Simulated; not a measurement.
# CsCaF3 (001), CaF2 faces on TaC(001): work function and capacitance

How does CsCaF3 (001), CaF2 faces on TaC(001) act as a gate dielectric or work-function layer?

Program: an electronic-structure code. Level of theory: plane-wave DFT, PBEsol-D3(BJ), built-in PAW. Results are calculated unless marked as measured.

## 1. The structure

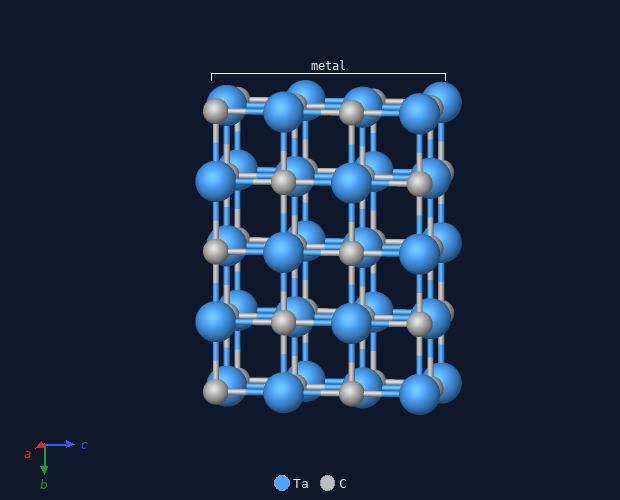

The cell as given, from the side, with the c axis across the page (tantalum blue, carbon light grey). 1×2×1 cells are drawn. Some periodic images of atoms are drawn too.

The cell holds 16 atoms: 8 Ta and 8 C. Cell: a = 4.520 Å, b = 4.520 Å, c = 24.619 Å, α = 90.0°, β = 90.0°, γ = 90.0°. Vacuum lies along c.

## 2. The bare metal

The metal alone, strained to the film's lattice, gives the work function from which the change is counted. The dipole correction removes the false field that a one-sided slab makes across the periodic vacuum, so each face gets a flat vacuum level of its own.

input.yaml reads:

```yaml
crystal:
  lattice:
    - [4.52, 0.0, 0.0]
    - [0.0, 4.52, 0.0]
    - [0.0, 0.0, 24.6188609344]
  atoms:
    - { symbol: Ta, position: [0.0, 0.5, 0.3655733717] }
    - { symbol: Ta, position: [0.5, 0.0, 0.3655733717] }
    - { symbol: C, position: [0.0, 0.0, 0.3655733717] }
    - { symbol: C, position: [0.5, 0.5, 0.3655733717] }
    - { symbol: Ta, position: [0.0, 0.0, 0.4551911239] }
    - { symbol: Ta, position: [0.5, 0.5, 0.4551911239] }
    - { symbol: C, position: [0.0, 0.5, 0.4551911239] }
    - { symbol: C, position: [0.5, 0.0, 0.4551911239] }
    - { symbol: Ta, position: [0.0, 0.5, 0.5448088761] }
    - { symbol: Ta, position: [0.5, 0.0, 0.5448088761] }
    - { symbol: C, position: [0.0, 0.0, 0.5448088761] }
    - { symbol: C, position: [0.5, 0.5, 0.5448088761] }
    - { symbol: Ta, position: [0.0, 0.0, 0.6344266283] }
    - { symbol: Ta, position: [0.5, 0.5, 0.6344266283] }
    - { symbol: C, position: [0.0, 0.5, 0.6344266283] }
    - { symbol: C, position: [0.5, 0.0, 0.6344266283] }
kpoints:
  mp_grid: { grid: [8, 8, 1] }
hamiltonian:
  xc: pbesol
  dispersion: d3bj
scf:
  occupations: { method: fermi_dirac, width: 0.1 }
  convergence: { dr2_threshold: 1.0e-09 }
efield:
  axis: 3
  dipole_correction: true
  ramp_position: 0.97
  ramp_width: 0.06
relax:
  f_tol: 0.01
  max_steps: 90
  constraints: [{ sites: [0, 1, 2, 3, 4, 5, 6, 7] }]
output:
  write_potential: true
  write_density: true
  volumetric_format: npy
```

The run is started by

```sh
dft run input.yaml --threads 4 --pin off --max-ram 12288MiB --backend cpu --events-out ev --progress --plain --runs-dir out
```

Numbers of over 12 decimals in the logs are rounded to 6 here.

Output:

```text
Engine: dft, aarch64-unknown-linux-gnu
Pseudopotentials: kind: paw
Pseudopotential: Ta, paw, valence charge 13, recommended cutoff 420 eV (normal), Ta.paw
Pseudopotential: C, paw, valence charge 4, recommended cutoff 420 eV (normal), C.paw
Functional definition: PBEsol
  exchange = pbesol_x
  correlation = pbesol_c
Crystal: 16 atoms, lattice volume = 502.973 Å³
Basis set: ecut = 420 eV, 9859 PW (Γ), exchange–correlation on 64×64×360 points (8 copies of the dense FFT grid, shifted against one another)
Bands: 84, of which v1, the nominal top of the filled ones, is band 68 counted from 1 (67 counted from 0)
Symmetry: 16 space group operations
k-points: 15 of 64
Non-local potential: Ta, projectors of the file, l = 0: 3, l = 1: 2, l = 2: 2, l = 3: 1
Non-local potential: C, projectors of the file, l = 0: 2, l = 1: 2, l = 2: 1
PAW form: soft (Blöchl's): semilocal exchange-correlation on the pseudo side does not see the compensation charge
PAW frozen core: Ta, regenerated for the run's functional, and the local potential with it (the file was generated under x = pbe(κ = 0.804, μ = 0.219515), c = pbe(β = 0.066725))
PAW frozen core: C, regenerated for the run's functional, and the local potential with it (the file was generated under x = pbe(κ = 0.804, μ = 0.219515), c = pbe(β = 0.066725))
PAW one-centre angular grid: Ta, 590 points (default); XC on 64 Gauss nodes
PAW one-centre angular grid: C, 110 points (default); XC on 64 Gauss nodes
Initial density: superposition of atomic densities (neutral atoms: chi_scale 0, normalization atom), corrected by the library's trained network
Initial wavefunctions: pseudopotential atomic-orbital guess
Functional: x = pbesol(κ = 0.804, μ = 0.123457), c = pbesol(β = 0.046)
SCF iter   1: F=—  HF=-80435.139950 eV  |F-HF|=—  |Δ(HF+E_count)|=         —  Δρ=7.91e-3  dr2=7.13e-1  ethr=1.77e-3  p=-0.000 e·Å  D=-1.49e-14 V/Å  ΔV_dip=0.00 eV  dr2_dipole=5.43e-8  V_vac-E_F(+/−)=3.79/3.79 eV  ⟨swp⟩=9.4  Hψ=6573  notcnv=0  defer=2
efield: sawtooth ramp at fractional position 0.9700 (set: `efield.ramp_position`, or a place that a band, a saddle search or an elastic batch's reference lends), width 0.0600; the density the first Hamiltonian is built on has a dipole p = -0.000 e·Å; the dipole correction subtracts the counter field D = -1.49e-14 V/Å, which shifts the + side's vacuum level by +0.00 eV against the − side's; the planar-averaged density in the ramp window peaks in size at 1.0e-5 e/Å³
preconditioner: auto → LDOS  [metal: Δε(μ)=0.033 eV  Ē_g=7.397 eV  σ=0.100 eV  W_gap=0.08  n_scr=96 (ndim 8)  ℏωp=14.0 eV  f_vac=0.570  D(μ)=9.32/eV (n_scr^D=50)  β→1.0]
SCF iter   2: F=—  HF=-80435.072381 eV  |F-HF|=—  |Δ(HF+E_count)|=   6.76e-2  Δρ=5.30e-3  dr2=1.68e-1  ethr=5.24e-4  p=0.000 e·Å  D=2.41e-5 V/Å  ΔV_dip=-0.00 eV  dr2_dipole=1.45e-7  V_vac-E_F(+/−)=3.65/3.65 eV  ⟨swp⟩=2.7  Hψ=2271  notcnv=0
SCF iter   3: F=—  HF=-80435.040035 eV  |F-HF|=—  |Δ(HF+E_count)|=   3.23e-2  Δρ=7.18e-4  dr2=1.28e-2  ethr=1.24e-4  p=0.000 e·Å  D=1.30e-5 V/Å  ΔV_dip=-0.00 eV  dr2_dipole=2.59e-8  V_vac-E_F(+/−)=3.61/3.61 eV  ⟨swp⟩=2.1  Hψ=1981  notcnv=0
SCF iter   4: F=—  HF=-80435.039105 eV  |F-HF|=—  |Δ(HF+E_count)|=   9.31e-4  Δρ=1.69e-4  dr2=8.56e-4  ethr=9.43e-6  p=0.000 e·Å  D=5.20e-6 V/Å  ΔV_dip=-0.00 eV  dr2_dipole=2.84e-9  V_vac-E_F(+/−)=3.54/3.54 eV  ⟨swp⟩=2.4  Hψ=1841  notcnv=0
SCF iter   5: F=—  HF=-80435.039089 eV  |F-HF|=—  |Δ(HF+E_count)|=   1.58e-5  Δρ=5.17e-5  dr2=6.34e-5  ethr=6.29e-7  p=0.000 e·Å  D=2.07e-6 V/Å  ΔV_dip=-0.00 eV  dr2_dipole=2.00e-10  V_vac-E_F(+/−)=3.52/3.52 eV  ⟨swp⟩=2.2  Hψ=1768  notcnv=0
SCF iter   6: F=—  HF=-80435.039288 eV  |F-HF|=—  |Δ(HF+E_count)|=   1.99e-4  Δρ=2.19e-5  dr2=6.80e-6  ethr=4.66e-8  p=0.000 e·Å  D=7.67e-7 V/Å  ΔV_dip=-0.00 eV  dr2_dipole=3.37e-12  V_vac-E_F(+/−)=3.50/3.50 eV  ⟨swp⟩=2.7  Hψ=1938  notcnv=0
SCF iter   7: F=—  HF=-80435.039553 eV  |F-HF|=—  |Δ(HF+E_count)|=   2.65e-4  Δρ=7.71e-6  dr2=8.55e-7  ethr=5.00e-9  p=0.000 e·Å  D=2.22e-7 V/Å  ΔV_dip=-0.00 eV  dr2_dipole=1.63e-12  V_vac-E_F(+/−)=3.50/3.50 eV  ⟨swp⟩=2.3  Hψ=2080  notcnv=0
SCF iter   8: F=—  HF=-80435.039554 eV  |F-HF|=—  |Δ(HF+E_count)|=   2.30e-7  Δρ=2.44e-6  dr2=6.74e-8  ethr=6.29e-10  p=0.000 e·Å  D=3.12e-8 V/Å  ΔV_dip=-0.00 eV  dr2_dipole=2.00e-13  V_vac-E_F(+/−)=3.50/3.50 eV  ⟨swp⟩=3.5  Hψ=2502  notcnv=0
SCF iter   9: F=—  HF=-80435.039554 eV  |F-HF|=—  |Δ(HF+E_count)|=   2.24e-8  Δρ=5.39e-7  dr2=1.28e-9  ethr=4.95e-11  p=0.000 e·Å  D=1.78e-9 V/Å  ΔV_dip=-0.00 eV  dr2_dipole=3.86e-13  V_vac-E_F(+/−)=3.50/3.50 eV  ⟨swp⟩=2.2  Hψ=2140  notcnv=0
SCF iter  10: F=-80435.039554 eV  HF=-80435.039554 eV  |F-HF|=1.46e-11  |Δ(HF+E_count)|=   3.14e-9  Δρ=1.22e-7  dr2=9.51e-11  ethr=1.00e-12  p=-0.000 e·Å  D=-6.03e-10 V/Å  ΔV_dip=0.00 eV  dr2_dipole=2.88e-14  V_vac-E_F(+/−)=3.50/3.50 eV  ⟨swp⟩=10.1  Hψ=8628  notcnv=0
SCF 1 converged in 10 iterations: F = -80435.039554 eV  dr2 = 9.51e-11
  greatest PAW one-centre occupation: 1.000 electrons in one spin orbital (limit 2), on the Ta atom at site 9 (counted from 0), in its partial waves of l = 0
relax step   1: F+E_penalty+E_count = -80435.03955362 eV  Δ(F+E_penalty+E_count) = +0.000e0 eV  max|allowed force component| = 2.696e0 eV/Å  Δτ_max = 0.0000 Å  (10 SCF iters, accepted)
Initial density: handed on by an earlier stage of this run
Initial wavefunctions: those handed on with the density
iter 1 solved again at ethr=1.07e-3 eV; its pass at ethr=3.10e-3 eV (dr2=1.46e0 eV) is discarded
SCF iter   1: F=—  HF=-80435.481509 eV  |F-HF|=—  |Δ(HF+E_count)|=         —  Δρ=8.78e-3  dr2=1.53e0  ethr=1.07e-3  p=0.000 e·Å  D=1.20e-7 V/Å  ΔV_dip=-0.00 eV  dr2_dipole=5.27e-1  V_vac-E_F(+/−)=3.57/3.57 eV  ⟨swp⟩=1.5  Hψ=5087  notcnv=0
efield: sawtooth ramp at fractional position 0.9700 (set: `efield.ramp_position`, or a place that a band, a saddle search or an elastic batch's reference lends), width 0.0600; the density the first Hamiltonian is built on has a dipole p = 0.000 e·Å; the dipole correction subtracts the counter field D = 1.20e-7 V/Å, which shifts the + side's vacuum level by -0.00 eV against the − side's; the planar-averaged density in the ramp window peaks in size at 1.7e-6 e/Å³
preconditioner: auto → LDOS  [metal: Δε(μ)=0.027 eV  Ē_g=7.573 eV  σ=0.100 eV  W_gap=0.07  n_scr=96 (ndim 8)  ℏωp=14.0 eV  f_vac=0.579  D(μ)=8.61/eV (n_scr^D=48)  β→1.0]
[...]
SCF 3 converged in 9 iterations: F = -80435.546762 eV  dr2 = 5.19e-10
relax step   3: F+E_penalty+E_count = -80435.54676190 eV  Δ(F+E_penalty+E_count) = -1.556e-1 eV  max|allowed force component| = 3.603e-1 eV/Å  Δτ_max = 0.0471 Å  (9 SCF iters, accepted)
[...]
relax step   4: F+E_penalty+E_count = -80435.55952481 eV  Δ(F+E_penalty+E_count) = -1.276e-2 eV  max|allowed force component| = 1.012e-1 eV/Å  Δτ_max = 0.0213 Å  (8 SCF iters, accepted)
[...]
relax step   5: F+E_penalty+E_count = -80435.56081443 eV  Δ(F+E_penalty+E_count) = -1.290e-3 eV  max|allowed force component| = 4.943e-2 eV/Å  Δτ_max = 0.0114 Å  (7 SCF iters, accepted)
SCF iter   1: F=—  HF=-80435.560639 eV  |F-HF|=—  |Δ(HF+E_count)|=         —  Δρ=2.13e-4  dr2=8.02e-4  ethr=2.46e-6  p=-0.038 e·Å  D=-1.36e-2 V/Å  ΔV_dip=0.33 eV  dr2_dipole=8.52e-5  V_vac-E_F(+/−)=3.73/3.39 eV  ⟨swp⟩=2.0  Hψ=2072  notcnv=0
efield: sawtooth ramp at fractional position 0.9700 (set: `efield.ramp_position`, or a place that a band, a saddle search or an elastic batch's reference lends), width 0.0600; the density the first Hamiltonian is built on has a dipole p = -0.038 e·Å; the dipole correction subtracts the counter field D = -1.36e-2 V/Å, which shifts the + side's vacuum level by +0.33 eV against the − side's; the planar-averaged density in the ramp window peaks in size at 3.8e-6 e/Å³
preconditioner: auto → LDOS  [metal: Δε(μ)=0.006 eV  Ē_g=7.553 eV  σ=0.100 eV  W_gap=0.01  n_scr=96 (ndim 8)  ℏωp=14.0 eV  f_vac=0.577  D(μ)=8.42/eV (n_scr^D=48)  β→1.0]
SCF iter   2: F=—  HF=-80435.560554 eV  |F-HF|=—  |Δ(HF+E_count)|=   8.46e-5  Δρ=1.13e-4  dr2=9.90e-5  ethr=5.89e-7  p=-0.038 e·Å  D=-1.36e-2 V/Å  ΔV_dip=0.33 eV  dr2_dipole=5.95e-7  V_vac-E_F(+/−)=3.73/3.39 eV  ⟨swp⟩=2.1  Hψ=2021  notcnv=0
SCF iter   3: F=—  HF=-80435.560713 eV  |F-HF|=—  |Δ(HF+E_count)|=   1.58e-4  Δρ=3.12e-5  dr2=1.65e-5  ethr=7.28e-8  p=-0.038 e·Å  D=-1.36e-2 V/Å  ΔV_dip=0.33 eV  dr2_dipole=2.80e-7  V_vac-E_F(+/−)=3.73/3.39 eV  ⟨swp⟩=3.0  Hψ=2479  notcnv=0
SCF iter   4: F=—  HF=-80435.560710 eV  |F-HF|=—  |Δ(HF+E_count)|=   3.05e-6  Δρ=7.58e-6  dr2=1.11e-6  ethr=1.22e-8  p=-0.038 e·Å  D=-1.36e-2 V/Å  ΔV_dip=0.34 eV  dr2_dipole=3.10e-8  V_vac-E_F(+/−)=3.73/3.39 eV  ⟨swp⟩=2.3  Hψ=2081  notcnv=0
SCF iter   5: F=—  HF=-80435.560969 eV  |F-HF|=—  |Δ(HF+E_count)|=   2.59e-4  Δρ=1.88e-6  dr2=5.50e-8  ethr=8.14e-10  p=-0.038 e·Å  D=-1.36e-2 V/Å  ΔV_dip=0.34 eV  dr2_dipole=3.43e-10  V_vac-E_F(+/−)=3.73/3.39 eV  ⟨swp⟩=2.1  Hψ=1842  notcnv=0
SCF iter   6: F=—  HF=-80435.560969 eV  |F-HF|=—  |Δ(HF+E_count)|=   5.02e-8  Δρ=4.23e-7  dr2=2.90e-9  ethr=4.05e-11  p=-0.038 e·Å  D=-1.36e-2 V/Å  ΔV_dip=0.34 eV  dr2_dipole=1.65e-9  V_vac-E_F(+/−)=3.73/3.39 eV  ⟨swp⟩=2.3  Hψ=2105  notcnv=0
SCF iter   7: F=-80435.560969 eV  HF=-80435.560969 eV  |F-HF|=4.51e-10  |Δ(HF+E_count)|=   1.41e-9  Δρ=1.67e-7  dr2=3.93e-10  ethr=1.00e-12  p=-0.038 e·Å  D=-1.37e-2 V/Å  ΔV_dip=0.34 eV  dr2_dipole=1.89e-10  V_vac-E_F(+/−)=3.73/3.39 eV  ⟨swp⟩=10.5  Hψ=8917  notcnv=0
SCF 6 converged in 7 iterations: F = -80435.560969 eV  dr2 = 3.93e-10
relax step   6: F+E_penalty+E_count = -80435.56096875 eV  Δ(F+E_penalty+E_count) = -1.543e-4 eV  max|allowed force component| = 3.238e-3 eV/Å  Δτ_max = 0.0036 Å  (7 SCF iters, accepted)
NSCF: frozen V_eff on 15 k-points
the search or the solves at the SCF's close seem to have found levels that the self-consistency loop had missed (the run counts 1). By its estimate they hold under 1e-12 electrons; where the run keeps them, the occupations were computed again with them
WARN: The output density's exchange-correlation potential varies sharply where the density is thin. Do not read a vacuum level from v_tot or v_xc, or from such a field of the output density. On a cell that repeats whose density bears no net charge and no dipole along the vacuum's axis use v_es (v_loc + v_h of the components); under efield.dipole_correction with no amplitude use v_es + v_field, which holds any externa [...]
SCF converged after 7 iterations
Free energy (F): -80435.560969 eV
Harris-Foulkes:  -80435.560969 eV  (|F-HF|=4.51e-10)
Internal energy: -80435.289349 eV  (E = F + TS)
E sigma→0 (E₀):  -80435.425159 eV
Entropy (-TS):   -0.271620 eV (-16.976 meV/atom)
Fermi energy:    4.719114 eV
Dipole field:    D = -0.013663 V/Å  (p = -0.037977 e·Å, saw-weighted, corrected)
Work function:   Φ+ = 3.7292 eV   Φ− = 3.3929 eV
Levels:          The Fermi level and band energies are counted from a zero that moves with the ramp; work functions are not
--- Per-component energies (eV) ---
  E_band       = -2569.193991
  E_kinetic    = 3619.687000
  E_local      = -148339.733768  (includes V_loc(G=0)·N_el)
  E_nonlocal   = 347.726225
  E_hartree    = 72439.511804
  E_xc         = -2115.360040
  E_vxc        = -2102.173860  (∫ρ·V_xc dr)
  E_paw        = -66940.106604  (= ΣΔE_a)
  E_vpaw       = -973.647245  (= ΣTr[D̂ρ^β])
  E_aug_tail   = 0.001202  (compensation charges beyond the density's cutoff)
  E_efield     = 0.000259  (sawtooth field / dipole correction)
  E_vefield    = -0.076967  (∫n·V_field dr)
  E_ewald      = 60556.048410
  E_disp       = -4.941812  (pairwise vdW)
  E_core_change = 1.877976  (= ΣΔE_core)
  E_smearing   = -0.271620  (= −TS)
  E_closure    = -0.000000  (closes the sum)
  Σ components = -80435.560969   (vs F -80435.560969, Δ=0.00e0)
--- Forces (eV/Å), atoms counted from 1 ---
  atom   1  Ta     0.00000000    -0.00000000     2.97663061
  atom   2  Ta     0.00000000    -0.00000000     2.97663061
  atom   3  C     -0.00000000    -0.00000000    -1.38360934
  atom   4  C     -0.00000000    -0.00000000    -1.38360934
  atom   5  Ta     0.00000000     0.00000000     0.46422582
  atom   6  Ta     0.00000000     0.00000000     0.46422582
  atom   7  C      0.00000000     0.00000000    -2.06587969
  atom   8  C      0.00000000     0.00000000    -2.06587969
  atom   9  Ta    -0.00000000     0.00000000     0.00323764
  atom  10  Ta    -0.00000000     0.00000000     0.00323764
  atom  11  C     -0.00000000    -0.00000000     0.00215005
  atom  12  C     -0.00000000    -0.00000000     0.00215005
  atom  13  Ta     0.00000000    -0.00000000     0.00211672
  atom  14  Ta     0.00000000     0.00000000     0.00211672
  atom  15  C     -0.00000000     0.00000000     0.00112535
  atom  16  C     -0.00000000     0.00000000     0.00112535
  max |Σ_I F_I| component: 5.68e-6 eV/Å
--- Band table (eV; the first three rows and the last of 15) ---
  k-point 0: bands = [... 64 lower, 2.9704, 2.9704, 3.2604, 3.3577, 4.1304, 4.1304, 4.7501, 4.8505, ... 12 higher]
  k-point 1: bands = [... 64 lower, 2.8570, 3.0690, 3.2816, 3.3257, 3.4606, 4.4813, 4.6076, 4.8304, ... 12 higher]
  k-point 2: bands = [... 64 lower, 2.5561, 3.3629, 3.7393, 3.9628, 4.0427, 4.8084, 4.8143, 5.0022, ... 12 higher]
  k-point 14: bands = [... 64 lower, 5.5257, 5.5257, 5.5276, 5.5276, 6.0499, 6.0499, 6.0802, 6.0802, ... 12 higher]
--- Relaxed structure (6 steps of the walk, 6 accepted, 0 SCFs on fresh bases) ---
  F+E_penalty+E_count = -80435.56096875 eV   max|allowed force component| = 3.238e-3 eV/Å
  atoms:
    - { symbol: Ta, position: [0.0, 0.5, 0.365573] }
    - { symbol: Ta, position: [0.5, 0.0, 0.365573] }
    - { symbol: C, position: [0.0, 0.0, 0.365573] }
    - { symbol: C, position: [0.5, 0.5, 0.365573] }
    - { symbol: Ta, position: [0.0, 0.0, 0.455191] }
    - { symbol: Ta, position: [0.5, 0.5, 0.455191] }
    - { symbol: C, position: [0.0, 0.5, 0.455191] }
    - { symbol: C, position: [0.5, 0.0, 0.455191] }
    - { symbol: Ta, position: [0, 0.5, 0.542123] }
    - { symbol: Ta, position: [0.5, 0, 0.542123] }
    - { symbol: C, position: [0, 0, 0.545083] }
    - { symbol: C, position: [0.5, 0.5, 0.545083] }
    - { symbol: Ta, position: [0, 0, 0.628003] }
    - { symbol: Ta, position: [0.5, 0.5, 0.628003] }
    - { symbol: C, position: [0, 0.5, 0.634964] }
    - { symbol: C, position: [0.5, 0, 0.634964] }
```

It took 1.9 min on 4 threads of Arm Neoverse V1, shared host; peak memory 1.3 GiB; 7.4 min of CPU time.

Step by step:

| step | energy less that of the first step (eV) | largest force component (eV/Å) |
| --- | --- | --- |
| 1 | 0.0000 | 2.6964 |
| 2 | -0.3516 | 1.5585 |
| 3 | -0.5072 | 0.3603 |
| 4 | -0.5200 | 0.1012 |
| 5 | -0.5213 | 0.0494 |
| 6 | -0.5214 | 0.0032 |

The run keeps the 16 symmetry operations that it works with, so distortions that break them were not tested.

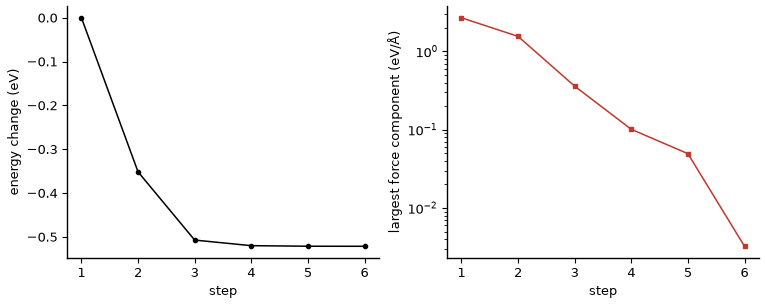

Energy and largest force along the relaxation.

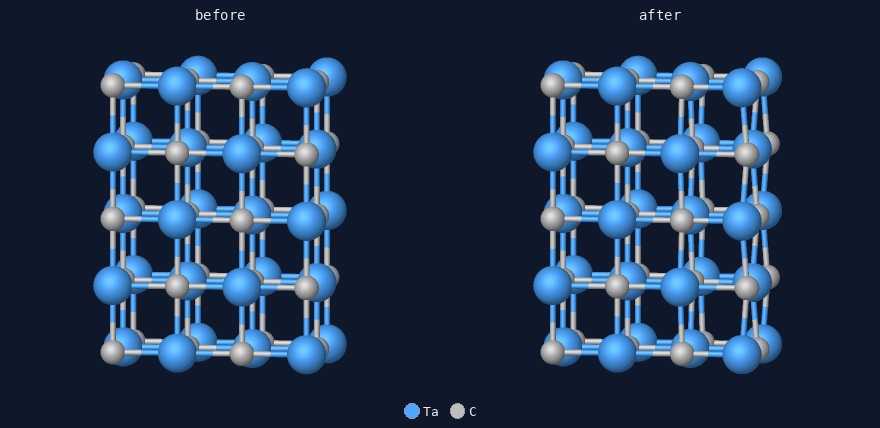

The structure before and after the relaxation, drawn at the same scale.

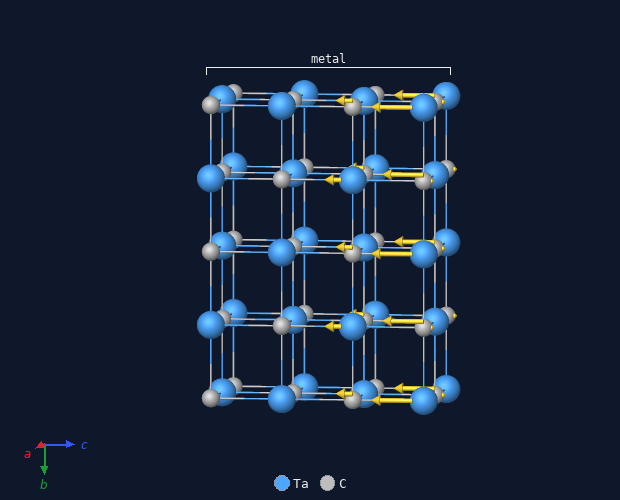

Displacements in the relaxation, exaggerated; the longest in the cell stands for 0.16 Å. 1×2×1 cells are drawn. Some periodic images of atoms are drawn too.

The atoms that moved most (Å):

| atom | dx | dy | dz | length |
| --- | --- | --- | --- | --- |
| Ta13 | 0.000 | 0.000 | -0.158 | 0.158 |
| Ta14 | 0.000 | 0.000 | -0.158 | 0.158 |
| Ta10 | 0.000 | 0.000 | -0.066 | 0.066 |
| Ta9 | 0.000 | 0.000 | -0.066 | 0.066 |
| C16 | 0.000 | 0.000 | 0.013 | 0.013 |
| C15 | 0.000 | 0.000 | 0.013 | 0.013 |
| C11 | 0.000 | 0.000 | 0.007 | 0.007 |
| C12 | 0.000 | 0.000 | 0.007 | 0.007 |

Numbers from this step:

| Item | Value |
| --- | --- |
| energy at zero smearing | -80435.4252 eV |
| work function, upper face | 3.729 eV |
| work function, lower face | 3.393 eV |
| dipole along the normal | -0.03798 e·Å |
| step between the vacuum levels | 0.3364 eV |

Running mean over 2.206 and then 4.52 Å of the planar mean; the ramp of the sawtooth is left out. Electron's electrostatic potential energy less the Fermi level against z:

| z (Å) | electron's electrostatic potential energy less the Fermi level (eV) |
| --- | --- |
| 4 | 3.38 |
| 6 | 1.74 |
| 8 | -4.81 |
| 10 | -11.2 |
| 12 | -12.4 |
| 14 | -12.1 |
| 16 | -6.51 |
| 18 | 0.561 |
| 20 | 3.68 |

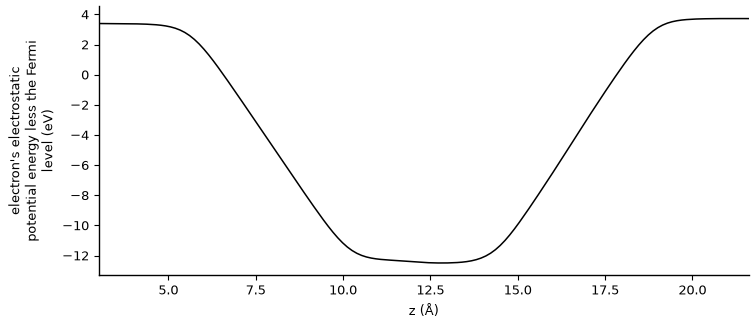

Electron's electrostatic potential energy less the Fermi level, plotted against z.

The relaxation took 6 steps and lowered the energy by 0.52 eV; the largest force on the free atoms ends at 0.0032 eV/Å.

The work function of the upper face is 3.73 eV.

(Continued in part 2 of 5.)

[Logs are printed without paths, hosts, clocks, repeated set-up lines and the standing remarks that a program may print on its own settings, such as how far it seeks lower states.]

[Hosts, paths, dates, database ids (printed as entryN), source tags and the programs' standing remarks are cut or masked in the printed files.]

[Maps of the electrostatic potential energy from the program leave out the sawtooth potential of an applied field or a dipole correction, so their vacuum need not be flat; planar profiles and work functions include it.]
